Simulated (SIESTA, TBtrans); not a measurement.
# Green-function transport: 9 atomic layers of AlAs(001), As-terminated, between Pt(100) leads (relaxed at zero bias, lead layers held), part 3 of 3

A study of how the conductance of 9 atomic layers of AlAs(001), As-terminated, between Pt(100) leads (relaxed at zero bias, lead layers held) changes with the level of theory. The current runs along the third cell vector; the first and last atoms are layers of the leads.

SIESTA 5.4.2 and TBtrans 5.4.2; PBE, numerical atomic orbitals (DZP), PseudoDojo norm-conserving files converted to PSML; other levels are named step by step (the session's first sound run).

So far, conductance (G₀): step 5 (T(E) at 0 V, case PBE, DZP, periodic) 0.0365. Also open channels of the lead: step 5 4.12.

## 6. Self-consistent junction, 0 V, case basis SZP

This step: PBE, numerical atomic orbitals (SZP), PseudoDojo norm-conserving files converted to PSML; periodic run of the junction (SIESTA 5.4.2).

Changed here: basis SZP. A smaller basis is cheaper as a rule and a larger one more complete; the conductance shows what that is worth. The electrode was run again at this level first.

DEV.fdf

```
SystemLabel DEV
NumberOfAtoms 35
NumberOfSpecies 3
%block ChemicalSpeciesLabel
  1 78 Pt
  2 33 As
  3 13 Al
%endblock ChemicalSpeciesLabel
LatticeConstant 1.0 Ang
%block LatticeVectors
  3.970000 0.000000 0.000000
  0.000000 3.970000 0.000000
  0.000000 0.000000 38.938639
%endblock LatticeVectors
AtomicCoordinatesFormat Ang
%block AtomicCoordinatesAndAtomicSpecies
  0.000000 0.000000 0.992500 1
  1.985000 1.985000 0.992500 1
  1.985000 0.000000 2.977500 1
  0.000000 1.985000 2.977500 1
  0.000000 0.000000 4.962500 1
  1.985000 1.985000 4.962500 1
  1.985000 0.000000 6.947500 1
  0.000000 1.985000 6.947500 1
  0.000000 -0.000000 8.964557 1
  1.985000 1.985000 8.893621 1
  1.985000 -0.000000 10.868042 1
  -0.000000 1.985000 11.021324 1
  0.000000 0.000000 12.604684 2
  1.985000 -0.000000 14.092066 3
  1.985000 1.985000 15.548335 2
  0.000000 1.985000 17.016865 3
  0.000000 0.000000 18.477918 2
  1.985000 -0.000000 19.938008 3
  1.985000 1.985000 21.407454 2
  0.000000 1.985000 22.862725 3
  0.000000 0.000000 24.350144 2
  1.985000 0.000000 25.934419 1
  0.000000 1.985000 26.088553 1
  0.000000 0.000000 27.998945 1
  1.985000 1.985000 28.059533 1
  1.985000 -0.000000 30.027005 1
  -0.000000 1.985000 30.003014 1
  0.000000 0.000000 31.991139 1
  1.985000 1.985000 31.991139 1
  1.985000 0.000000 33.976139 1
  0.000000 1.985000 33.976139 1
  0.000000 0.000000 35.961139 1
  1.985000 1.985000 35.961139 1
  1.985000 0.000000 37.946139 1
  0.000000 1.985000 37.946139 1
%endblock AtomicCoordinatesAndAtomicSpecies
XC.Functional GGA
XC.Authors PBE
PAO.BasisSize SZP
PAO.EnergyShift 0.01 Ry
PAO.SplitNorm 0.15
Mesh.Cutoff 300 Ry
ElectronicTemperature 300 K
Spin non-polarized
MaxSCFIterations 200
SCF.MustConverge true
SCF.DM.Tolerance 0.0001
SCF.H.Tolerance 0.001 eV
SCF.Mixer.Method Pulay
SCF.Mixer.Weight 0.05
SCF.Mixer.History 10
WriteMullikenPop 1
%block kgrid.MonkhorstPack
  8 0 0 0.0
  0 8 0 0.0
  0 0 2 0.0
%endblock kgrid.MonkhorstPack
%block TS.Elecs
  Left
  Right
%endblock TS.Elecs
%block TS.Elec.Left
  HS ELEC.TSHS
  DM-init bulk
  chemical-potential Left
  semi-inf-direction -A3
  electrode-position 1
  bulk true
  Eta 0.0001 eV
  Out-of-core true
  tbt.Out-of-core false
%endblock TS.Elec.Left
%block TS.Elec.Right
  HS ELEC.TSHS
  DM-init bulk
  chemical-potential Right
  semi-inf-direction +A3
  electrode-position end -1
  bulk true
  Eta 0.0001 eV
  Out-of-core true
  tbt.Out-of-core false
%endblock TS.Elec.Right
%block TS.ChemPots
  Left
  Right
%endblock TS.ChemPots
%block TS.ChemPot.Left
  mu V/2
  contour.eq
    begin
      C-Left
      T-Left
    end
%endblock TS.ChemPot.Left
%block TS.Contour.C-Left
  part circle
  from -120.0 eV + V/2 to -10 kT + V/2
  points 40
  method g-legendre
%endblock TS.Contour.C-Left
%block TS.Contour.T-Left
  part tail
  from prev to inf
  points 10
  method g-fermi
%endblock TS.Contour.T-Left
%block TS.ChemPot.Right
  mu -V/2
  contour.eq
    begin
      C-Right
      T-Right
    end
%endblock TS.ChemPot.Right
%block TS.Contour.C-Right
  part circle
  from -120.0 eV - V/2 to -10 kT - V/2
  points 40
  method g-legendre
%endblock TS.Contour.C-Right
%block TS.Contour.T-Right
  part tail
  from prev to inf
  points 10
  method g-fermi
%endblock TS.Contour.T-Right
TS.Elecs.Neglect.Principal true
TS.Contours.Eq.Pole 2.5 eV
%block TS.Contours.nEq
  neq
%endblock TS.Contours.nEq
%block TS.Contour.nEq.neq
  part line
  from -|V|/2 - 5 kT to |V|/2 + 5 kT
  delta 0.02 eV
  method mid-rule
%endblock TS.Contour.nEq.neq
Diag.ParallelOverK true
SaveElectrostaticPotential true
DM.UseSaveDM true
SolutionMethod diagon
TS.HS.Save true
```

On the command line:

```
$ OMP_NUM_THREADS=1 mpirun -n 4 siesta DEV.fdf > szp.scf0.out
```

The program printed:

```text
[...]
initatomlists: Number of atoms, orbitals, and projectors:     35   444   994
siesta: k-grid: Number of k-points = 77
Attempting to read DM from file... Failed...
InitMesh: MESH = 48 x 48 x 432 = 995328
[...]
iscf     Eharris(eV)        E_KS(eV)     FreeEng(eV)     dDmax    Ef(eV) dHmax(eV)
[...]
scf:   34  -107036.914871  -107036.914870  -107037.028049  0.000029 -2.697737  0.002819
   scf:   35  -107036.914869  -107036.914870  -107037.028050  0.000046 -2.697796  0.001385
   scf:   36  -107036.914871  -107036.914871  -107037.028050  0.000021 -2.697794  0.001216
   scf:   37  -107036.914872  -107036.914871  -107037.028050  0.000030 -2.697813  0.000796
[...]
SCF Convergence by DM+H criterion
max |DM_out - DM_in|         :     0.0000298842
max |H_out - H_in|      (eV) :     0.0007961769
SCF cycle converged after 37 iterations
siesta:         Total = -107036.914871
siesta:         Fermi =      -2.697813
Job completed
```

The job ended after 6.4 min (4 MPI ranks of Arm Neoverse V1, shared host; peak memory 1.3 GiB).

This step gave:

| Quantity | Value |
| --- | --- |
| free energy | -107037.0280 eV |
| Fermi energy | -2.698 eV |
| orbitals | 444 |
| lead step | 0.002318 eV |

Counted from each run's Fermi level, the end layer's on-site energies lie 0.0023 eV from those of the bulk electrode, a small step on average. The largest force on an atom between the electrode layers is 0.35 eV/Å.

## 7. Transmission at zero bias, case basis SZP

This step: PBE, numerical atomic orbitals (SZP), PseudoDojo norm-conserving files converted to PSML; Hamiltonian of the periodic cell between leads' self-energies (TBtrans 5.4.2).

TBT.fdf

```
TS.Voltage 0 eV
TBT.HS DEV.TSHS
%block TBT.k
  14 0 0 0.0
  0 14 0 0.0
  0 0 1 0.0
%endblock TBT.k
%block TBT.Contour.line
  from -1.02 eV to 1.02 eV
  delta 0.04 eV
  method mid-rule
%endblock TBT.Contour.line
TBT.T.Bulk true
TBT.DOS.Gf true
TBT.T.Eig 0
TBT.Elecs.Eta 0.0001 eV
%include DEV.fdf
```

On the command line:

```
$ OMP_NUM_THREADS=1 mpirun -n 4 tbtrans TBT.fdf > szp.tbt0.out
```

The program printed:

```text
[set-up: chosen lines alone; mixer, timer, moment and ruler lines and repeats of a warning are left out throughout]
                           *  WELCOME TO TBtrans  *
reinit: Reading from file TBT.fdf
reinit: System Label: DEV
tbt: Number of transport k-points = 100
tbt: Electronic temperature (reference)             =  300.0000 K
tbt: No applied bias
tbt:           >> Electrodes <<
tbt: >> Left
tbt:   Chemical shift                               =    0.000000 eV
tbt:   Electronic temperature                       =  300.000000 K
[...]
tbt:   Electronic temperature                       =  300.000000 K
tbt:   Electrode self-energy imaginary Eta          =  0.1000E-03 eV
ts:              >> TBtrans contour <<
 Left principal cell is perfect!
 Right principal cell is perfect!
Region (19): [A]-device
  [ 9 -- 27 ]
  [ 1 -- 8 ]
  [ 9 -- 14 ]
  [ 28 -- 35 ]
  [ 21 -- 27 ]
Region (4): [TRI] device region
tbt: [memory] sum of electrode and sparse: 8.472 MB
tbt: Estimated file size of DEV.TBT.nc: 8.705 MB
[...]
Currents (ensure entire Fermi function window):
Left -> Right, V [V] / I [A]:  0.00000     V /  0.00000     A
Left -> Right, V [V] / P [W]:  0.00000     V /  0.00000     W
```

Elapsed: 3 min, on 4 MPI ranks; peak memory 0.21 GiB.

Numbers from this step:

* transmission at the Fermi level: 0.05699
* open channels of the lead: 4.175
* conductance: 0.03662 G₀

One spin. Transmission against energy, zero at the Fermi level:

```tsv
energy (eV)	transmission
-1.000	0.0201
-0.840	0.0141
-0.680	0.0166
-0.520	0.0168
-0.400	0.0201
-0.240	0.0253
-0.120	0.0443
-0.080	0.0352
0.000	0.0570
0.080	0.0331
0.240	0.0483
0.320	0.0484
0.400	0.0341
0.520	0.0294
0.640	0.0453
0.680	0.0396
0.840	0.0638
0.960	0.0827
1.000	0.0774
```

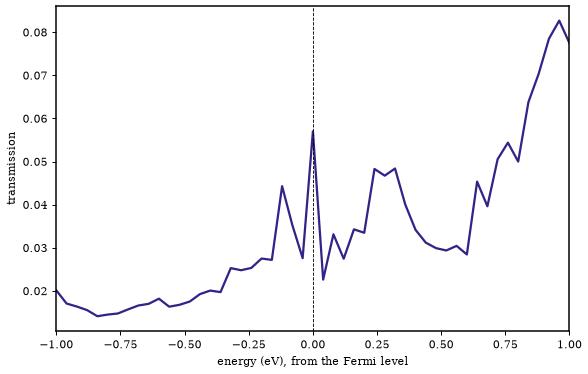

Transmission against energy.

The conductance is 0.0366 G0, within 0.5 % of that of the case PBE, DZP, periodic. That is a thermal mean; T at the Fermi level itself gives 0.0570 G0, and T(E) is not smooth near it. Per area that is a resistance of 0.0556 Ω µm².

## 8. The ladder of levels

This step: transmission of one junction over levels of basis, functional and code, with cost (SIESTA post-processed).

The levels are set side by side. They share one geometry, unless a row names other leads, so they differ by the settings that each row names.

Times from shared hosts. Ladder, by row:

```tsv
level	program	T at E_F, sum over listed spins	conductance (G0)	r.m.s. of T(E) from the first row	core-minutes, all zero-bias steps
PBE, DZP, periodic	TBtrans	0.05409	0.03654	0	135.8
basis SZP	TBtrans	0.05699	0.03662	0.005835	38.55
```

1e-10 stands for smaller values and for energies where a level's lead has no channel. The transmission by energy, zero at the Fermi level:

```tsv
energy (eV)	PBE, DZP, periodic	basis SZP
-1.000	0.0196	0.0201
-0.840	0.0136	0.0141
-0.680	0.0155	0.0166
-0.520	0.0157	0.0168
-0.400	0.0203	0.0201
-0.240	0.0249	0.0253
-0.120	0.0439	0.0443
-0.080	0.0405	0.0352
0.000	0.0541	0.0570
0.080	0.0343	0.0331
0.240	0.0507	0.0483
0.320	0.0544	0.0484
0.400	0.0373	0.0341
0.520	0.0333	0.0294
0.680	0.0472	0.0396
0.840	0.0842	0.0638
1.000	0.0840	0.0774
```

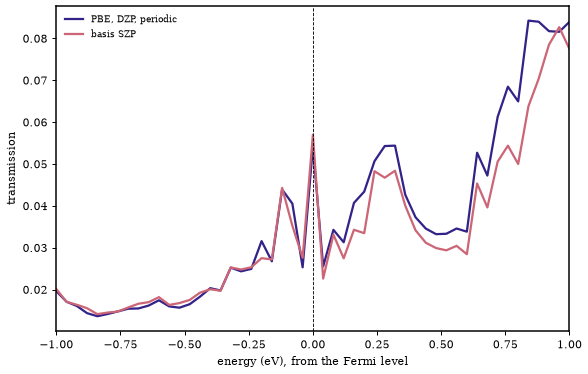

Transmission, plotted against energy.

## 9. Summary of results

```json
{
 "conductance, PBE, DZP, periodic": "0.0365 G₀",
 "conductance, basis SZP": "0.0366 G₀",
 "largest force component left on a free atom in the relaxation shown, at its settings": "0.0908 eV/Å"
}
```

The conductance is 0.0365 G0 by PBE, DZP, periodic and spans 0.0365 (PBE, DZP, periodic) to 0.0366 G0 (basis SZP) over the 2 levels of the ladder counted here; side tests aren't counted. So the choice hardly matters here. In the case PBE, DZP, periodic the junction passes 0.89 % of what the lead's channels allow. Among rungs that give a conductance the cost spans 39 to 136 core-minutes on shared hosts, where costs within about 30 % count as alike and the number of cycles enters too; among the ladder's rungs the cheapest within 10 % of the conductance by PBE, DZP, periodic is basis SZP, a match at the Fermi level that need not hold over the whole curve. In the case basis SZP T(E) doesn't run one way near the Fermi level; it lies from 0.023 to 0.057 within 0.08 eV. The transverse mesh and the energy step were not refined, so the conductance is not shown to be converged. The barrier is strained to the lead's lattice, with one termination and registry; semilocal functionals give it too small a gap. Spin-orbit coupling is left out. Of the session's 8 records, 1 is not shown: repeated electrode runs and relaxations, cycles of the same form as earlier ones, some side tests of settings, or summaries that rest on unsound runs.

[Logs are printed without paths, hosts, clocks, repeated set-up lines and the standing remarks that a program may print on its own settings, such as how far it seeks lower states.]

[Hosts, paths, dates, database ids (printed as entryN), source tags and the programs' standing remarks are cut or masked in the printed files.]

[The hand estimate by Mott's formula is printed only where it lies within 25 % of the full integral.]
